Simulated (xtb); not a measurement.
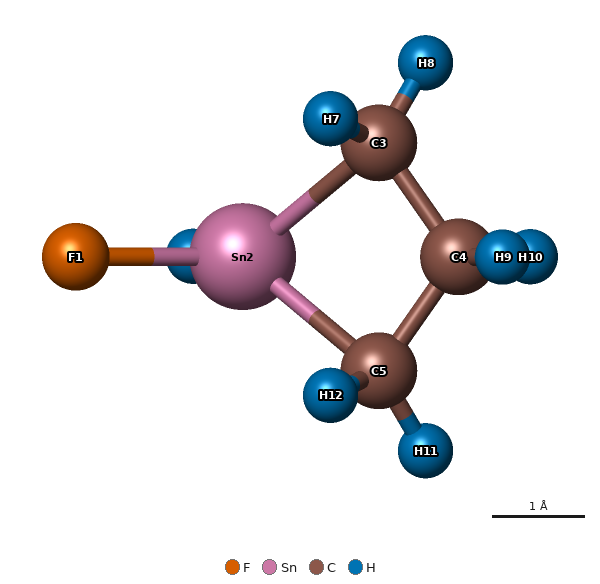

*The input geometry (ball-and-stick view, seen at a tilt; atoms are numbered from 1 in the order of the input). Sticks mark near contacts.*

Frequency calculation, with input and output: C3H7FSn (part 1 of 2)

The run: frequency calculation of C3H7FSn, SMILES [F][SnH]1[CH2]C[CH2]1. Method and program: GFN2-xTB (xtb 6.7.1 later snapshot).

The geometry was optimised with GFN2-xTB.

### Input (struc.tmol)
```
$coord
     -5.040863334700     -1.582154300582      2.301119501957  f
     -2.299267570355      0.978367906503      1.591111602412  sn
      1.579527581268     -0.889872032086      1.640584632355  c
      1.956811402050     -0.030424590606     -1.075102986822  c
     -0.605600531159      0.352396127720     -2.317484530196  c
     -3.680260524970      3.679977066051      3.201555103080  h
      1.205985418214     -2.905605094702      1.808411209483  h
      3.070597082643     -0.346840332914      2.938618610099  h
      3.024298792590     -1.457621348969     -2.112354759368  h
      3.030270327144      1.727266369692     -1.116053351943  h
     -0.649442177250      1.768046659461     -3.799747907830  h
     -1.446736526491     -1.397490263683     -2.996576510342  h
$end
```

### File detailed.inp
```
$symmetry
   desy=0.001
$end
```

Hardware: 1 thread of Arm Neoverse V1, 24 GiB of memory available, shared host.

Launch command:
```bash
xtb struc.tmol -c 0 --input detailed.inp --hess > xtb.out
```

### Log
```
* xtb version 6.7.1
   ID    Z sym.   atoms
    1    9 f      1
    2   50 sn     2
    3    6 c      3-5
    4    1 h      6-12

           -------------------------------------------------
          |                Calculation Setup                |
           -------------------------------------------------

          program call               : xtb struc.tmol -c 0 --input detailed.inp --hess
          coordinate file            : struc.tmol
          omp threads                :                     1

molecular fragmentation (1/2 indicates fragments):
111112111211
# atoms in fragment 1/2:    10     2
 fragment masses (1/2) :      178.78        2.02
CMA distance (Bohr)    :   2.742
constraining FC (au)   :  0.0500

           -------------------------------------------------
          |                 G F N 2 - x T B                 |
           -------------------------------------------------

      * Hamiltonian:
        H0-scaling (s, p, d)           1.850000    2.230000    2.230000
        zeta-weighting                 0.500000
      * Dispersion:
        s8                             2.700000
        a1                             0.520000
        a2                             5.000000
        s9                             5.000000
      * Repulsion:
        kExp                           1.500000    1.000000
        rExp                           1.000000
      * Coulomb:
        alpha                          2.000000
        third order                    shell-resolved
        anisotropic                    true
        a3                             3.000000
        a5                             4.000000
        cn-shift                       1.200000
        cn-exp                         4.000000
        max-rad                        5.000000

          ...................................................
          :                      SETUP                      :
          :.................................................:
          :  # basis functions                  33          :
          :  # atomic orbitals                  32          :
          :  # shells                           18          :
          :  # electrons                        30          :
          :  max. iterations                   250          :
          :  Hamiltonian                  GFN2-xTB          :
          :  restarted?                      false          :
          :  GBSA solvation                  false          :
          :  PC potential                    false          :
          :  electronic temp.          300.0000000     K    :
          :  accuracy                    1.0000000          :
          :  -> integral cutoff          0.2500000E+02      :
          :  -> integral neglect         0.1000000E-07      :
          :  -> SCF convergence          0.1000000E-05 Eh   :
          :  -> wf. convergence          0.1000000E-03 e    :
          :  Broyden damping             0.4000000          :
          :  net charge                          0          :
          :  unpaired electrons                  0          :
          ...................................................

 iter      E             dE          RMSdq      gap      omega  full diag
   1    -16.3603385 -0.163603E+02  0.761E+00    3.12       0.0  T
   2    -16.0746094  0.285729E+00  0.150E+01    3.63       1.0  T
   3    -16.7828265 -0.708217E+00  0.764E+00    3.21       1.0  T
   4    -16.8947167 -0.111890E+00  0.394E+00    3.06       1.0  T
   5    -16.9167508 -0.220342E-01  0.135E+00    2.86       1.0  T
   6    -16.9186554 -0.190459E-02  0.957E-01    2.86       1.0  T
   7    -16.9214392 -0.278381E-02  0.361E-01    2.86       1.0  T
   8    -16.9216977 -0.258457E-03  0.856E-02    2.87       1.0  T
   9    -16.9216880  0.964571E-05  0.567E-02    2.87       1.0  T
  10    -16.9217004 -0.123833E-04  0.177E-02    2.87       1.6  T
  11    -16.9217012 -0.814306E-06  0.755E-03    2.87       3.8  T
  12    -16.9217014 -0.140017E-06  0.259E-03    2.87      11.1  T
  13    -16.9217014  0.163139E-08  0.197E-03    2.87      14.7  T
  14    -16.9217014 -0.144822E-07  0.175E-04    2.87     165.1  T
  15    -16.9217014  0.774847E-11  0.116E-04    2.87     247.9  T

   *** convergence criteria satisfied after 15 iterations ***

         #    Occupation            Energy/Eh            Energy/eV
      -------------------------------------------------------------
         1        2.0000           -0.8272183             -22.5098
       ...           ...                  ...                  ...
         9        2.0000           -0.4741926             -12.9034
        10        2.0000           -0.4569407             -12.4340
        11        2.0000           -0.4489623             -12.2169
        12        2.0000           -0.4471253             -12.1669
        13        2.0000           -0.4451234             -12.1124
        14        2.0000           -0.4185523             -11.3894
        15        2.0000           -0.3967317             -10.7956 (HOMO)
        16                         -0.2914065              -7.9296 (LUMO)
        17                         -0.1909804              -5.1968
        18                         -0.1539926              -4.1904
        19                         -0.0873422              -2.3767
        20                         -0.0808215              -2.1993
       ...                                ...                  ...
        32                          0.5198418              14.1456
      -------------------------------------------------------------
                  HL-Gap            0.1053252 Eh            2.8660 eV
             Fermi-level           -0.3440691 Eh           -9.3626 eV

 SCC (total)                   0 d,  0 h,  0 min,  0.006 sec
 SCC setup                      ...        0 min,  0.000 sec (  1.245%)
 Dispersion                     ...        0 min,  0.000 sec (  0.776%)
 classical contributions        ...        0 min,  0.000 sec (  0.154%)
 integral evaluation            ...        0 min,  0.001 sec ( 12.248%)
 iterations                     ...        0 min,  0.004 sec ( 60.669%)
 molecular gradient             ...        0 min,  0.001 sec ( 23.670%)
 printout                       ...        0 min,  0.000 sec (  1.041%)

         :::::::::::::::::::::::::::::::::::::::::::::::::::::
         ::                     SUMMARY                     ::
         :::::::::::::::::::::::::::::::::::::::::::::::::::::
         :: total energy             -16.785223487080 Eh    ::
         :: gradient norm              0.000050077663 Eh/a0 ::
         :: HOMO-LUMO gap              2.866043543508 eV    ::
         ::.................................................::
         :: SCC energy               -16.921689605798 Eh    ::
         :: -> isotropic ES            0.020850801289 Eh    ::
         :: -> anisotropic ES          0.002353756013 Eh    ::
         :: -> anisotropic XC          0.006134614295 Eh    ::
         :: -> dispersion             -0.006820194723 Eh    ::
         :: repulsion energy           0.136466118718 Eh    ::
         :: add. restraining           0.000000000000 Eh    ::
         :: total charge               0.000000000000 e     ::
         :::::::::::::::::::::::::::::::::::::::::::::::::::::

           -------------------------------------------------
          |                Numerical Hessian                |
           -------------------------------------------------
step length          :   0.00500
SCC accuracy         :   0.30000
Hessian scale factor :   1.00000
frozen atoms in %    :   0.00000    0
RMS gradient         :   0.00005
estimated CPU  time      0.01 min

writing file <hessian>, containing the non-mass-weighted Hessian matrix in atomic units (Eₕ/Bohr²).

 projected vibrational frequencies (cm⁻¹)
eigval :       -0.00    -0.00     0.00     0.00     0.00     0.00
eigval :       68.51   102.59   188.57   254.31   318.31   368.61
eigval :      419.66   449.03   535.57   593.72   689.96   863.82
eigval :      928.87   954.42   981.15  1066.44  1073.44  1146.64
eigval :     1154.95  1208.05  1303.06  1422.02  1424.82  1475.70
eigval :     2960.74  2979.84  2985.98  2989.70  3022.34  3026.34
           -------------------------------------------------
          |                Property Printout                |
           -------------------------------------------------

    * Orbital Energies and Occupations
```
